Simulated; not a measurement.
Single-point calculation of Rb3Ni

- system: Rb3Ni (Pm-3m, 8 atoms in the cell)
- method: DFT PBE, scalar-relativistic, plane waves, PAW, no spin polarisation

The structure was made by swapping elements on the sites of another compound; it need not be a known phase. It belongs to a series of runs on one base structure; here: Cu3Au (L1_2) type (Pm-3m, No. 221); cell x2.

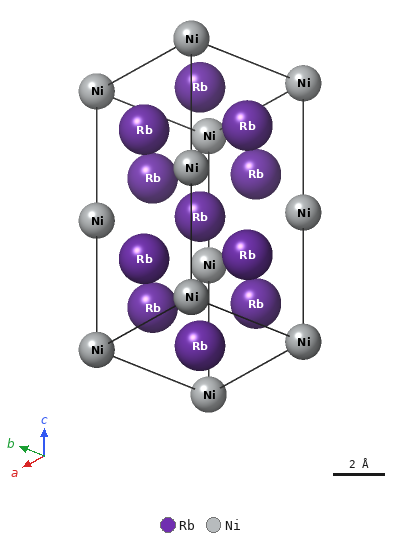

**Figure 1.** The structure as given in the input (spheres-only view of the cell of the calculation, seen at an oblique angle).

Input:
```yaml
crystal:
  lattice:
    - [0.0, 5.8510131038, 0.0]
    - [0.0, 0.0, 5.8510131038]
    - [11.7020262076, 0.0, 0.0]
  atoms:
    - { symbol: Rb, position: [0.5, 0.5, 0.0] }
    - { symbol: Rb, position: [0.5, 0.5, 0.5] }
    - { symbol: Rb, position: [0.0, 0.5, 0.25] }
    - { symbol: Rb, position: [0.0, 0.5, 0.75] }
    - { symbol: Rb, position: [0.5, 0.0, 0.25] }
    - { symbol: Rb, position: [0.5, 0.0, 0.75] }
    - { symbol: Ni, position: [0.0, 0.0, 0.0] }
    - { symbol: Ni, position: [0.0, 0.0, 0.5] }
basis:
  ecutwfc: 420
kpoints:
  mp_grid: { grid: [4, 4, 2] }
hamiltonian:
  xc: pbe
scf:
  occupations: { method: gaussian, width: 0.1 }
output:
  forces: true
  stress: true
  eigenvalues: true
```

Machine: 1 thread of Arm Neoverse V1, 24 GiB of memory available, shared host.

Launch command:
```bash
dft run input.yaml --threads 1 --pin off --max-ram 2560MiB --backend cpu --events-out ev --progress --plain --runs-dir out
```

Log:
```
Engine: dft, aarch64-unknown-linux-gnu
Pseudopotentials: kind: paw
Pseudopotential: Rb, paw, valence charge 9, recommended cutoff 420 eV (normal), Rb.paw
Pseudopotential: Ni, paw, valence charge 18, recommended cutoff 420 eV (normal), Ni.paw
Functional definition: PBE
  parameter kappa = 0.804
  parameter beta = 0.06672455060314922
  exchange = pbe_x(kappa = kappa, mu = beta*pi^2/3)
  correlation = pbe_c(beta = beta)
Crystal: 8 atoms, lattice volume = 400.611 Å³
Basis set: ecut = 420 eV, 7835 PW (Γ), exchange–correlation on 80×80×160 points (8 copies of the dense FFT grid, shifted against one another)
Bands: 54, of which v1, the nominal top of the filled ones, is band 45 counted from 1 (44 counted from 0)
Symmetry: 32 space group operations
Space group: Pm-3m (ITA 221), of the structure as read, at distance tolerance 7.4e-5 Å
k-points: 12 of 32
Non-local potential: Rb, projectors of the file, l = 0: 3, l = 1: 2, l = 2: 2
Non-local potential: Ni, projectors of the file, l = 0: 3, l = 1: 2, l = 2: 3, l = 3: 1
PAW form: soft (Blöchl's): semilocal exchange-correlation on the pseudo side does not see the compensation charge
PAW one-centre angular grid: Rb, 110 points (default); XC on 64 Gauss nodes
PAW one-centre angular grid: Ni, 590 points (default); XC on 64 Gauss nodes
Initial density: superposition of atomic densities (neutral atoms: chi_scale 0, normalization atom), corrected by the library's trained network
Initial wavefunctions: pseudopotential atomic-orbital guess
Functional: x = pbe(κ = 0.804, μ = 0.2195149727645171), c = pbe(β = 0.06672455060314922)
SCF iter   1: F=—  HF=-31278.355283 eV  |F-HF|=—  |Δ(HF+E_count)|=         —  Δρ=3.19e-2  dr2=4.00e0  ethr=1.77e-3  ⟨swp⟩=8.2  Hψ=2630  notcnv=0
preconditioner: auto → Kerker (q_TF=auto, 2.127 Å⁻¹)  [metal: Δε(μ)=0.086 eV  Ē_g=9.038 eV  σ=0.100 eV  W_gap=0.40  n_scr=54 (ndim 8)  ℏωp=14.6 eV  f_vac=0.000  D(μ)=11.06/eV (n_scr^D=76)]
SCF iter   2: F=—  HF=-31278.230161 eV  |F-HF|=—  |Δ(HF+E_count)|=   1.25e-1  Δρ=2.61e-3  dr2=6.02e-2  ethr=1.77e-3  ⟨swp⟩=1.9  Hψ=797  notcnv=0  defer=7
SCF iter   3: F=—  HF=-31278.232164 eV  |F-HF|=—  |Δ(HF+E_count)|=   2.00e-3  Δρ=1.40e-3  dr2=2.89e-2  ethr=6.69e-5  ⟨swp⟩=1.8  Hψ=681  notcnv=0  defer=20
SCF iter   4: F=—  HF=-31278.229606 eV  |F-HF|=—  |Δ(HF+E_count)|=   2.56e-3  Δρ=7.14e-4  dr2=4.70e-3  ethr=3.21e-5  ⟨swp⟩=1.2  Hψ=624  notcnv=0  defer=20
SCF iter   5: F=—  HF=-31278.229035 eV  |F-HF|=—  |Δ(HF+E_count)|=   5.71e-4  Δρ=7.04e-4  dr2=4.06e-4  ethr=5.22e-6  ⟨swp⟩=2.0  Hψ=747  notcnv=0  defer=20
SCF iter   6: F=—  HF=-31278.229023 eV  |F-HF|=—  |Δ(HF+E_count)|=   1.20e-5  Δρ=4.52e-4  dr2=1.84e-4  ethr=4.51e-7  ⟨swp⟩=2.2  Hψ=800  notcnv=0  defer=20
SCF iter   7: F=—  HF=-31278.229047 eV  |F-HF|=—  |Δ(HF+E_count)|=   2.40e-5  Δρ=2.00e-4  dr2=5.37e-5  ethr=2.04e-7  ⟨swp⟩=1.0  Hψ=620  notcnv=0  defer=20
SCF iter   8: F=—  HF=-31278.228906 eV  |F-HF|=—  |Δ(HF+E_count)|=   1.41e-4  Δρ=5.34e-5  dr2=7.01e-6  ethr=5.97e-8  ⟨swp⟩=2.0  Hψ=691  notcnv=0  defer=17
SCF iter   9: F=—  HF=-31278.228907 eV  |F-HF|=—  |Δ(HF+E_count)|=   1.52e-6  Δρ=2.46e-5  dr2=2.42e-6  ethr=7.79e-9  ⟨swp⟩=2.0  Hψ=734  notcnv=0  defer=17
SCF iter  10: F=—  HF=-31278.228907 eV  |F-HF|=—  |Δ(HF+E_count)|=   1.41e-7  Δρ=1.09e-5  dr2=4.16e-7  ethr=2.68e-9  ⟨swp⟩=1.1  Hψ=622  notcnv=0  defer=17
SCF iter  11: F=-31278.228907 eV  HF=-31278.228907 eV  |F-HF|=3.24e-8  |Δ(HF+E_count)|=   2.25e-8  Δρ=3.48e-6  dr2=4.14e-8  ethr=1.11e-10  ⟨swp⟩=12.5  Hψ=2856  notcnv=0
SCF 1 converged in 11 iterations: F = -31278.228907 eV  dr2 = 4.14e-8
  greatest PAW one-centre occupation: 1.002 electrons in one spin orbital (limit 2), on the Ni atom at site 7 (counted from 0), in its partial waves of l = 1
```

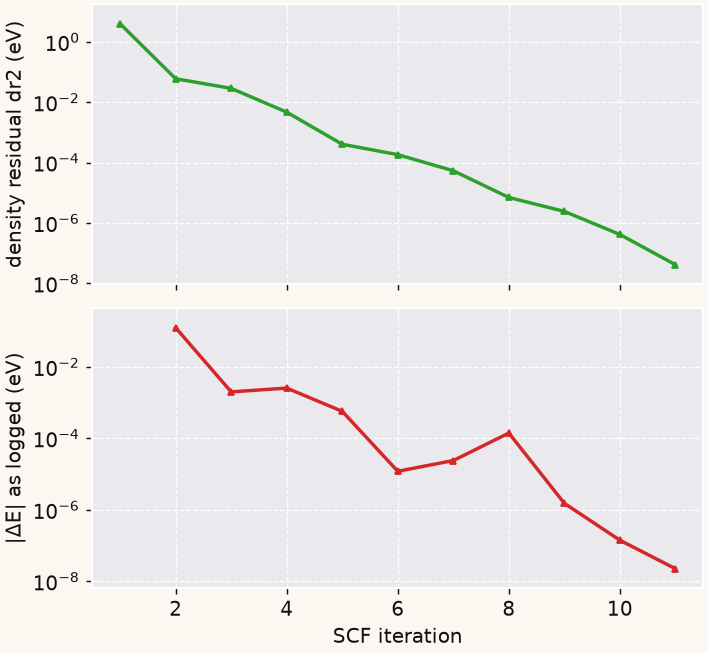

**Figure 2.** Convergence of the self-consistent field: density residual dr2 and size of the energy change against the SCF iteration. The residual falls at every step.

```
SCF converged after 11 iterations
Free energy (F): -31278.228907 eV
Harris-Foulkes:  -31278.228907 eV  (|F-HF|=3.24e-8)
Internal energy: -31278.119607 eV  (E = F + TS)
E sigma→0 (E₀):  -31278.174257 eV
Entropy (-TS):   -0.109301 eV (-13.663 meV/atom)
Fermi energy:    4.055044 eV
--- Per-component energies (eV) ---
  E_band       = -1591.699591
  E_kinetic    = 1717.246297
  E_local      = -15398.899231  (includes V_loc(G=0)·N_el)
  E_nonlocal   = 2340.739307
  E_hartree    = 6045.565165
  E_xc         = -941.139847
  E_vxc        = -1023.825736  (∫ρ·V_xc dr)
  E_paw        = -18992.209667  (= ΣΔE_a)
  E_vpaw       = -1318.063230  (= ΣTr[D̂ρ^β])
  E_aug_tail   = 0.001000  (compensation charges beyond the density's cutoff)
  E_ewald      = -6049.422631
  E_smearing   = -0.109301  (= −TS)
  E_closure    = -0.000000  (closes the sum)
  Σ components = -31278.228907   (vs F -31278.228907, Δ=0.00e0)
--- Forces (eV/Å), atoms counted from 1 ---
  atom   1  Rb     0.00000000    -0.00000000     0.00000000
  atom   2  Rb     0.00000000    -0.00000000    -0.00000000
  atom   3  Rb     0.00000000     0.00000000     0.00000000
  atom   4  Rb     0.00000000     0.00000000     0.00000000
  atom   5  Rb     0.00000000     0.00000000     0.00000000
  atom   6  Rb     0.00000000     0.00000000     0.00000000
  atom   7  Ni    -0.00000000     0.00000000     0.00000000
  atom   8  Ni    -0.00000000    -0.00000000     0.00000000
  max |Σ_I F_I| component: 1.26e-29 eV/Å
--- Stress (GPa, compression-positive) ---
        0.002731      -0.000000       0.000000
       -0.000000       0.002733       0.000000
        0.000000      -0.000000       0.002733
  P = ⅓ Tr σ = 0.0027 GPa (0.027 kbar)
--- Band table (eV; the first three rows and the last of 12) ---
  k-point 0: bands = ["-97.3738", "-97.3738", "-57.8145", "-57.8145", "-57.8145", "-57.8145", "-57.8145", "-57.8145", "-24.5089", "-24.4909", "-24.4729", "-24.4549", "-24.4549", "-24.4548", "-8.8098", "-8.8098", "-8.8098", "-8.7416", "-8.7416", "-8.6580", "-8.6070", "-8.5542", "-8.5542", "-8.5250", "-8.5147", "-8.5147", "-8.5147", "-8.4507", "-8.4507", "-8.4172", "-8.4172", "-8.4172", "1.3948", "2.3361", "3.1601", "3.7778", "3.7778", "3.8559", "3.8814", "3.8814", "3.8814", "3.8825", "3.8990", "3.9136", "3.9136", "3.9457", "5.1784", "5.9588", "5.9588", "6.0572", "6.0572", "6.5345", "6.5345", "6.5345"]
  k-point 1: bands = ["-97.3738", "-97.3738", "-57.8145", "-57.8145", "-57.8145", "-57.8145", "-57.8145", "-57.8145", "-24.5020", "-24.5020", "-24.4618", "-24.4618", "-24.4549", "-24.4549", "-8.7801", "-8.7801", "-8.7801", "-8.7801", "-8.7625", "-8.7625", "-8.5282", "-8.5282", "-8.5282", "-8.5282", "-8.5199", "-8.5199", "-8.4836", "-8.4836", "-8.4358", "-8.4358", "-8.4358", "-8.4358", "1.7278", "1.7278", "3.7205", "3.7205", "3.8186", "3.8186", "3.8902", "3.8902", "3.8970", "3.8970", "3.8970", "3.8970", "3.9568", "3.9568", "5.1407", "5.1407", "6.1548", "6.1548", "6.1548", "6.1548", "6.3985", "6.3985"]
  k-point 2: bands = ["-97.3738", "-97.3738", "-57.8145", "-57.8145", "-57.8145", "-57.8145", "-57.8145", "-57.8145", "-24.5020", "-24.4855", "-24.4728", "-24.4618", "-24.4600", "-24.4549", "-8.8001", "-8.7801", "-8.7801", "-8.7625", "-8.7052", "-8.6875", "-8.5992", "-8.5648", "-8.5537", "-8.5282", "-8.5282", "-8.5199", "-8.4897", "-8.4836", "-8.4605", "-8.4358", "-8.4358", "-8.4342", "1.7278", "2.5258", "3.4742", "3.7205", "3.8186", "3.8835", "3.8902", "3.8970", "3.8970", "3.9063", "3.9138", "3.9281", "3.9414", "3.9568", "4.9655", "5.1407", "5.2282", "5.9293", "6.1548", "6.1548", "6.3985", "6.8243"]
  k-point 11: bands = ["-97.3738", "-97.3738", "-57.8145", "-57.8145", "-57.8145", "-57.8145", "-57.8145", "-57.8145", "-24.4726", "-24.4726", "-24.4726", "-24.4726", "-24.4726", "-24.4726", "-8.9384", "-8.9384", "-8.7339", "-8.7339", "-8.6816", "-8.6816", "-8.6816", "-8.6816", "-8.5373", "-8.5373", "-8.4693", "-8.4693", "-8.4367", "-8.4367", "-8.4367", "-8.4367", "-8.3866", "-8.3866", "2.7671", "2.7671", "3.7792", "3.7792", "3.8180", "3.8180", "3.8180", "3.8180", "3.9290", "3.9290", "3.9608", "3.9608", "4.6206", "4.6206", "4.6206", "4.6206", "4.9631", "4.9631", "5.6829", "5.6829", "6.3119", "6.3119"]
```

Results in brief:

| quantity | value |
| --- | --- |
| outcome | converged |
| space group (tolerance 0.01 Å) | Pm-3m (221) |
| electrons treated | 90 |
| free energy | −31278.2289 eV |
| Fermi energy | 4.055 eV |
| gap on the k-point mesh | none (metallic) |
| pressure | 0.00 GPa |
| largest force (length of the vector) | under 0.001 eV/Å |
| wall time | 17 s |
| peak memory | 0.61 GiB |

Remarks:

The run has no spin polarisation, so a magnetic state may lie lower.
